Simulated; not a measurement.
# Amorphous C: valence band and core levels, part 5 of 7

Wanted: XPS lines and valence band of amorphous C, from a random start taken through short hot and cool dynamics.

DFT, PBE, plane-wave PAW, scalar-relativistic; PAW set soft_1.

So far. Step 5 (Dynamics at 300 K): Beyond half the shortest lattice vector, 3.1 Å, g(r) counts periodic images.

## Step 6: Relaxing the atoms

The quenched cell is relaxed to a local minimum.

Input file input.yaml:

```yaml
crystal:
  lattice:
    - [6.1281413518, 0.0, 0.0]
    - [0.0, 6.1281413518, 0.0]
    - [0.0, 0.0, 6.1281413518]
  atoms:
    - { symbol: C, position: [0.6486660146, 1.2731815565, 0.0312156233] }
    - { symbol: C, position: [1.3342642986, 0.774012141, 0.0333147393] }
    - { symbol: C, position: [0.3406660337, 1.1212086283, 0.428251058] }
    - { symbol: C, position: [0.6904994736, 1.0877825846, -0.0655441344] }
    - { symbol: C, position: [0.9291418338, 0.7848539822, 0.0748352528] }
    - { symbol: C, position: [0.4154757837, 0.4546839172, 0.6240259766] }
    - { symbol: C, position: [0.5551348704, 0.8344172945, 0.5908503884] }
    - { symbol: C, position: [0.5709577496, 0.6101110584, 0.6561277434] }
    - { symbol: C, position: [0.7389415218, 0.2925738972, 0.5275790669] }
    - { symbol: C, position: [1.0066614378, 1.0097800487, 0.6881706243] }
    - { symbol: C, position: [0.3374583607, 0.9789352173, -0.0839274738] }
    - { symbol: C, position: [0.3487884403, 0.8980475179, 0.4593533099] }
    - { symbol: C, position: [0.7817718849, 0.4929034565, 0.6249429211] }
    - { symbol: C, position: [0.7672385008, 0.8336018014, 0.43770672] }
    - { symbol: C, position: [1.1602891214, 1.2848975682, 0.3692342655] }
    - { symbol: C, position: [0.5021881059, 0.2255429609, 0.5785955337] }
    - { symbol: C, position: [1.0980324816, 1.3243865344, -0.0753755022] }
    - { symbol: C, position: [1.0195173694, 0.4210280624, 0.6848963205] }
    - { symbol: C, position: [0.5393041749, 0.6807270532, 0.101722708] }
    - { symbol: C, position: [1.1325421126, 0.6802391299, 0.1386929446] }
    - { symbol: C, position: [1.1329329307, 1.0851960135, -0.1093803405] }
    - { symbol: C, position: [0.5255290722, 1.0386736718, -0.2326062662] }
    - { symbol: C, position: [0.908353882, 0.9654519663, -0.0755319446] }
    - { symbol: C, position: [0.9586677307, 1.2107523068, 0.5565205673] }
    - { symbol: C, position: [0.7373717309, 0.7737444547, 0.2158318904] }
    - { symbol: C, position: [0.9755296388, 0.8329868485, -0.468464779] }
    - { symbol: C, position: [0.5880182153, 0.4619600151, 0.0739757985] }
    - { symbol: C, position: [1.1721661734, 0.7360028288, 0.4186439252] }
    - { symbol: C, position: [1.1104534635, 0.4225334587, 0.126447461] }
    - { symbol: C, position: [1.2033583949, 0.4964785772, 0.5272387705] }
kpoints:
  mp_grid: { grid: [2, 2, 2] }
scf:
  occupations: { method: fermi_dirac, width: 0.03 }
  n_extra_bands: 23
hamiltonian:
  xc: pbe
  pseudopotentials: { kind: paw, paw: { folder: soft_1 } }
output:
  forces: true
relax:
  f_tol: 0.05
  max_steps: 60
```

Run with:

```bash
$ dft run input.yaml --threads 8 --pin off --max-ram 23552MiB --backend cpu --events-out ev --progress --plain --runs-dir out
```

Numbers of over 12 decimals in the logs are rounded to 6 here.

The log of the run:

```text
[...]
Crystal: 30 atoms, lattice volume = 230.137 Å³
Basis set: ecut = 420 eV, 4457 PW (Γ), exchange–correlation on 90×90×90 points (8 copies of the dense FFT grid, shifted against one another)
Bands: 83, of which v1, the nominal top of the filled ones, is band 60 counted from 1 (59 counted from 0)
Symmetry: 1 space group operations
[...]
k-points: 8
[...]
SCF iter   1: F=—  HF=-7514.167170 eV  |F-HF|=—  |Δ(HF+E_count)|=         —  Δρ=1.25e-1  dr2=3.17e1  ethr=3.10e-3  ⟨swp⟩=6.1  Hψ=2775  notcnv=0  defer=74
[...]
SCF iter   7: F=-7501.859885 eV  HF=-7501.859890 eV  |F-HF|=4.75e-6  |Δ(HF+E_count)|=   7.17e-5  Δρ=6.64e-5  dr2=2.76e-5  ethr=5.21e-8  ⟨swp⟩=3.0  Hψ=2460  notcnv=0
SCF 1 converged in 7 iterations: F = -7501.859885 eV  dr2 = 2.76e-5
[...]
relax step   1: F+E_penalty+E_count = -7501.85988506 eV  Δ(F+E_penalty+E_count) = +0.000e0 eV  max|allowed force component| = 3.850e0 eV/Å  Δτ_max = 0.0000 Å  (7 SCF iters, dr2 threshold 6.25e-5 eV, accepted)
[...]
SCF iter   6: F=-7502.876338 eV  HF=-7502.876339 eV  |F-HF|=1.13e-6  |Δ(HF+E_count)|=   5.36e-6  Δρ=2.95e-5  dr2=6.05e-6  ethr=2.83e-8  ⟨swp⟩=2.0  Hψ=1864  notcnv=0
SCF 2 converged in 6 iterations: F = -7502.876338 eV  dr2 = 6.05e-6
[...]
relax step   2: F+E_penalty+E_count = -7502.87633796 eV  Δ(F+E_penalty+E_count) = -1.016e0 eV  max|allowed force component| = 1.918e0 eV/Å  Δτ_max = 0.1373 Å  (6 SCF iters, dr2 threshold 1.00e-4 eV, accepted)
SCF iter   1: F=—  HF=-7503.238678 eV  |F-HF|=—  |Δ(HF+E_count)|=         —  Δρ=1.06e-2  dr2=1.91e-1  ethr=1.05e-3  ⟨swp⟩=4.8  Hψ=1574  notcnv=0  defer=113
[...]
SCF iter   6: F=-7503.175833 eV  HF=-7503.175833 eV  |F-HF|=1.03e-7  |Δ(HF+E_count)|=   1.59e-6  Δρ=5.74e-6  dr2=1.05e-7  ethr=1.52e-9  ⟨swp⟩=1.0  Hψ=1667  notcnv=0
SCF 3 converged in 6 iterations: F = -7503.175833 eV  dr2 = 1.05e-7
[...]
relax step   3: F+E_penalty+E_count = -7503.17583291 eV  Δ(F+E_penalty+E_count) = -2.995e-1 eV  max|allowed force component| = 4.972e-1 eV/Å  Δτ_max = 0.0594 Å  (6 SCF iters, dr2 threshold 1.00e-4 eV, accepted)
[...]
relax step   4: F+E_penalty+E_count = -7503.22567869 eV  Δ(F+E_penalty+E_count) = -4.985e-2 eV  max|allowed force component| = 3.278e-1 eV/Å  Δτ_max = 0.0457 Å  (6 SCF iters, dr2 threshold 1.66e-5 eV, accepted)
[...]
relax step   5: F+E_penalty+E_count = -7502.69400215 eV  Δ(F+E_penalty+E_count) = +5.317e-1 eV  max|allowed force component| = 2.593e0 eV/Å  Δτ_max = 0.2000 Å  (6 SCF iters, dr2 threshold 7.22e-6 eV, rejected (line search))
[...]
relax step   6: F+E_penalty+E_count = -7503.24370836 eV  Δ(F+E_penalty+E_count) = -1.803e-2 eV  max|allowed force component| = 1.647e-1 eV/Å  Δτ_max = 0.0368 Å  (6 SCF iters, accepted)
[...]
relax step   7: F+E_penalty+E_count = -7503.24524350 eV  Δ(F+E_penalty+E_count) = -1.535e-3 eV  max|allowed force component| = 1.192e-1 eV/Å  Δτ_max = 0.0102 Å  (6 SCF iters, dr2 threshold 6.84e-6 eV, accepted)
[...]
relax step   8: F+E_penalty+E_count = -7503.24613285 eV  Δ(F+E_penalty+E_count) = -8.894e-4 eV  max|allowed force component| = 4.229e-2 eV/Å  Δτ_max = 0.0075 Å  (6 SCF iters, dr2 threshold 3.59e-6 eV, accepted)
[...]
SCF iter   6: F=-7503.246133 eV  HF=-7503.246133 eV  |F-HF|=4.55e-12  |Δ(HF+E_count)|=    0.00e0  Δρ=2.63e-8  dr2=6.05e-13  ethr=1.00e-12  ⟨swp⟩=1.0  Hψ=1246  notcnv=0
SCF 9 converged in 6 iterations: F = -7503.246133 eV  dr2 = 6.05e-13
relax step   9: F+E_penalty+E_count = -7503.24613285 eV  Δ(F+E_penalty+E_count) = -5.184e-11 eV  max|allowed force component| = 4.228e-2 eV/Å  Δτ_max = 0.0000 Å  (6 SCF iters, accepted)
SCF converged after 6 iterations
Free energy (F): -7503.246133 eV
[...]
Internal energy: -7503.244363 eV  (E = F + TS)
E sigma→0 (E₀):  -7503.245248 eV
Entropy (-TS):   -0.001770 eV (-0.059 meV/atom)
Fermi energy:    9.027974 eV
[...]
--- Forces (eV/Å), atoms counted from 1 ---
  atom   1  C      0.03496805     0.02107687    -0.02481905
  atom   2  C      0.01459718    -0.01080633     0.01068513
  atom   3  C     -0.00410584     0.02892993    -0.00807521
  atom   4  C     -0.00229470    -0.00341093     0.02317227
  atom   5  C      0.00450174    -0.01347205     0.00209745
  atom   6  C     -0.00614143    -0.00792845    -0.00050224
  atom   7  C      0.01057288    -0.00509279    -0.00662630
  atom   8  C      0.00285787    -0.00071716     0.00446799
  atom   9  C     -0.01014628     0.01521752    -0.00378834
  atom  10  C     -0.01737288    -0.01696662     0.01302935
  atom  11  C     -0.00554616     0.00776295    -0.00292034
  atom  12  C     -0.00134529    -0.03244750     0.00356108
  atom  13  C     -0.00097669    -0.00339942     0.00034481
  atom  14  C     -0.00692104     0.00195506     0.00978998
  atom  15  C     -0.00863998    -0.01206672     0.04136758
  atom  16  C     -0.00367092     0.00135278     0.01293475
  atom  17  C      0.00238928    -0.00334861     0.00264871
  atom  18  C     -0.00609215    -0.00363948     0.01297301
  atom  19  C      0.00872015    -0.01729411     0.00692760
  atom  20  C     -0.00608894    -0.01337159    -0.00465359
  atom  21  C      0.00025028     0.00663322    -0.00454663
  atom  22  C     -0.00198840     0.00752800    -0.01308760
  atom  23  C     -0.00003423     0.01120764    -0.01800213
  atom  24  C      0.03937263     0.00765191    -0.03154595
  atom  25  C     -0.00256148     0.00247601    -0.00740577
  atom  26  C      0.01534504     0.00482272    -0.00355621
  atom  27  C     -0.04228387     0.00751859     0.00046830
  atom  28  C     -0.00623416    -0.00123365     0.02280088
  atom  29  C     -0.00290281     0.01327614    -0.02668564
  atom  30  C      0.00177298     0.00778684    -0.01105489
  max |Σ_I F_I| component: 9.72e-7 eV/Å
--- Relaxed structure (9 steps of the walk, 8 accepted, 0 SCFs on fresh bases) ---
  F+E_penalty+E_count = -7503.24613285 eV   max|allowed force component| = 4.228e-2 eV/Å
  atoms:
    - { symbol: C, position: [0.654005, 1.265791, 0.051599] }
    - { symbol: C, position: [1.340376, 0.774414, 0.038257] }
    - { symbol: C, position: [0.338158, 1.127070, 0.424360] }
    - { symbol: C, position: [0.700219, 1.087195, -0.066145] }
    - { symbol: C, position: [0.927351, 0.781084, 0.068105] }
    - { symbol: C, position: [0.414086, 0.463563, 0.617915] }
    - { symbol: C, position: [0.558300, 0.845108, 0.581832] }
    - { symbol: C, position: [0.570611, 0.613275, 0.656704] }
    - { symbol: C, position: [0.733929, 0.297546, 0.545238] }
    - { symbol: C, position: [1.002616, 1.012722, 0.678377] }
    - { symbol: C, position: [0.332532, 0.956410, -0.090641] }
    - { symbol: C, position: [0.350718, 0.903522, 0.446449] }
    - { symbol: C, position: [0.777188, 0.487167, 0.651453] }
    - { symbol: C, position: [0.765506, 0.827949, 0.430343] }
    - { symbol: C, position: [1.158010, 1.300197, 0.364265] }
    - { symbol: C, position: [0.499436, 0.232199, 0.580466] }
    - { symbol: C, position: [1.102362, 1.325136, -0.078830] }
    - { symbol: C, position: [1.019623, 0.426006, 0.698209] }
    - { symbol: C, position: [0.541893, 0.667794, 0.110767] }
    - { symbol: C, position: [1.134765, 0.677994, 0.148884] }
    - { symbol: C, position: [1.129764, 1.080623, -0.122353] }
    - { symbol: C, position: [0.528225, 1.031295, -0.234791] }
    - { symbol: C, position: [0.908265, 0.965405, -0.083396] }
    - { symbol: C, position: [0.957387, 1.220987, 0.558572] }
    - { symbol: C, position: [0.740898, 0.770676, 0.207158] }
    - { symbol: C, position: [0.976350, 0.842855, -0.487484] }
    - { symbol: C, position: [0.573956, 0.449947, 0.100158] }
    - { symbol: C, position: [1.168362, 0.735164, 0.408697] }
    - { symbol: C, position: [1.126686, 0.415297, 0.128128] }
    - { symbol: C, position: [1.198342, 0.502302, 0.525043] }
```

It took 7.9 s on 8 threads of Arm Neoverse V2, shared host; peak memory 0.99 GiB.

Relaxation path:

```
step  energy less that of the first step (eV)  largest force component (eV/Å)
   1                                   0.0000                          3.8496
   2                                  -1.0165                          1.9177
   3                                  -1.3159                          0.4972
   4                                  -1.3658                          0.3278
   5                                  -0.8341                          2.5929
   6                                  -1.3838                          0.1647
   7                                  -1.3854                          0.1192
   8                                  -1.3862                          0.0423
   9                                  -1.3862                          0.0423
```

Relaxation step 5 was tried and not accepted.

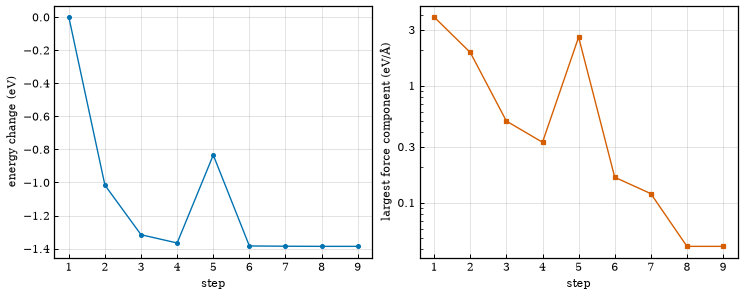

Energy and largest force along the relaxation.

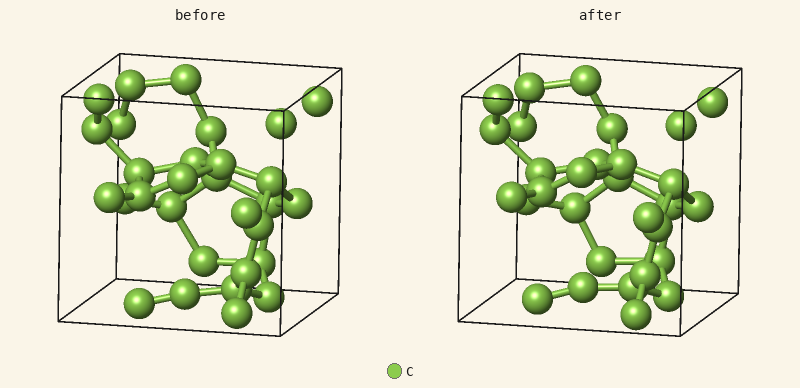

Before and after, at one scale. Bonds to atoms that aren't drawn are left out.

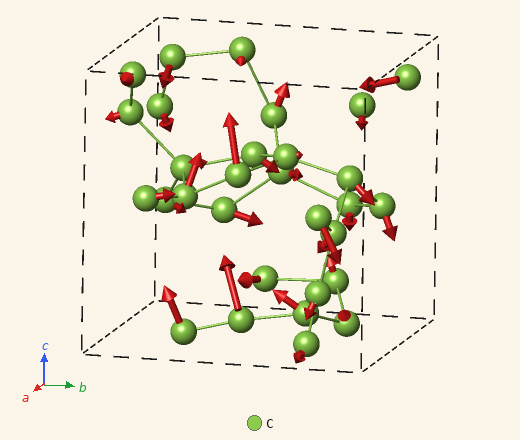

Displacements in the relaxation, exaggerated; the longest in the cell stands for 0.20 Å. Bonds to atoms that aren't drawn are left out.

The atoms that moved most (Å):

| atom | dx | dy | dz | length |
| --- | --- | --- | --- | --- |
| C27 | -0.086 | -0.074 | 0.160 | 0.196 |
| C13 | -0.028 | -0.035 | 0.162 | 0.169 |
| C11 | -0.030 | -0.138 | -0.041 | 0.147 |
| C1 | 0.033 | -0.045 | 0.125 | 0.137 |
| C26 | 0.005 | 0.060 | -0.117 | 0.131 |
| C9 | -0.031 | 0.030 | 0.108 | 0.117 |
| C29 | 0.099 | -0.044 | 0.010 | 0.109 |
| C15 | -0.014 | 0.094 | -0.030 | 0.100 |

Numbers from this step:

* free energy: -7503.2461 eV
* energy at zero smearing: -7503.2452 eV
* smearing term TS: 0.001770 eV
* Fermi energy: 9.028 eV
* gap by band count: 0.2595 eV

The relaxation ends 46 meV an atom lower, with a largest force component of 0.042 eV/Å.

(Part 5 of 7 ends here.)

[Logs are printed without paths, hosts, clocks, repeated set-up lines and the standing remarks that a program may print on its own settings, such as how far it seeks lower states.]

[Hosts, paths, dates, database ids (printed as entryN), source tags and the programs' standing remarks are cut or masked in the printed files.]

[Maps of the electrostatic potential energy from the program leave out the sawtooth potential of an applied field or a dipole correction, so their vacuum need not be flat; work functions include it.]
